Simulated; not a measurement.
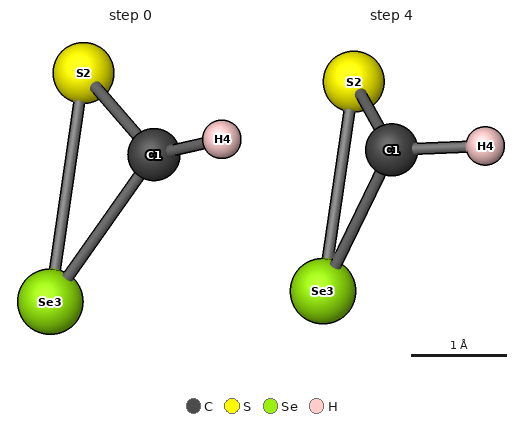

The structure of CHSSe (multiplicity 2) before (left) and after (right) a relaxation, at one scale.

Style: ball-and-stick. Shown from a free direction.

These are results of UKS PBE-D4/def2-SVP, not measurements. (force threshold 0.03 eV/Å; at most 250 steps)

Describe what moved and what it gained.

After 4 geometry steps the energy has fallen by 74.0 kJ/mol. The largest force component goes from 3.7 to 0.028 eV/Å. C1 moves most after the best rigid fit: 0.27 Å. By element the largest moves are C 0.27 Å, H 0.22 Å, Se 0.17 Å, S 0.15 Å. Among the contacts that change: S2–Se3 2.513 → 2.306 Å, C1–Se3 2.080 → 1.904 Å, C1–S2 1.875 → 1.742 Å, C1–H4 1.099 → 1.104 Å. Bond angles that change, for instance: S2–C1–H4 141.6° → 126.0°, Se3–C1–H4 139.3° → 126.2°. The run took 15 s on 2 threads of Arm Neoverse V1, with other jobs on the host.
